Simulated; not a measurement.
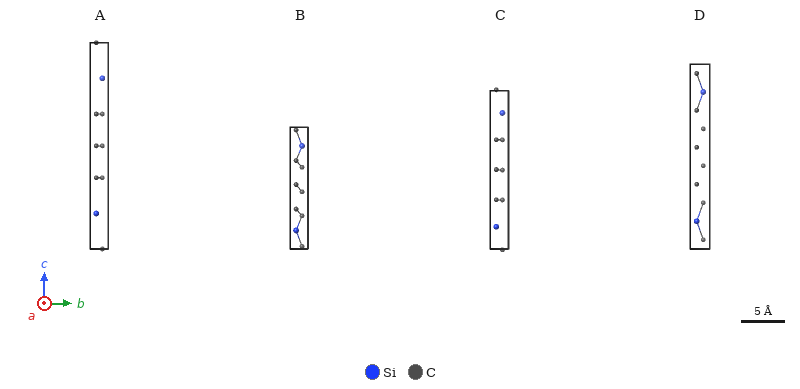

4 geometries from one relaxation of crystalline SiC₄ (a generated structure, set up in P-3m1) (coarse preliminary run), in shuffled order. A ball-and-stick model of the cell of the calculation, seen along the a axis.

The calculation used an electronic-structure code, DFT PBE, scalar-relativistic, plane waves, PAW. Set-up: plane-wave cutoff 420 eV; k-point mesh 6 × 6 × 1; occupations gaussian; smearing width 0.1 eV; no spin polarisation; cell and atoms relaxed; force threshold 0.04 eV/Å; at most 70 steps.

> Order the frames from highest to lowest energy.

D, B, C, A. They are steps 0, 7, 14, 29, at +4168 meV per atom, +1688 meV per atom, +87.5 meV per atom relative to the last. The largest moves relative to the cell, 2.30 Å, are those of C atoms. By element the largest moves are C 2.30 Å, Si 0.53 Å. Cell: a = b 2.665 → 2.470 Å (−7.3 %), c 21.610 → 24.115 Å (+11.6 %). Volume −4.1 %. Near-neighbour distances that change, for instance: C–Si 2.653 → 4.416 Å, C–Si 2.653 → 4.390 Å, C–C 2.653 → 1.426 Å, Si–Si 2.665 → 2.470 Å. New near contacts form: C–C (2.65 → 1.43 Å). The space group stays P-3m1 (No. 164). Over 27 accepted moves (29 points after the start) the energy falls by 4168 meV per atom. Largest force component: 0.28 eV/Å at the start, 0.013 eV/Å at the end. The pressure goes from −24.26 to 0.22 GPa. The SCF was repeated twice at an unchanged geometry on a basis and grid sized afresh for the cell, which shifted the energy by 1.4 meV per atom at most. The run took 91 s on 1 thread of Intel(R) Xeon(R) Processor @ 2.70GHz, on a shared host, peak memory 0.39 GiB.
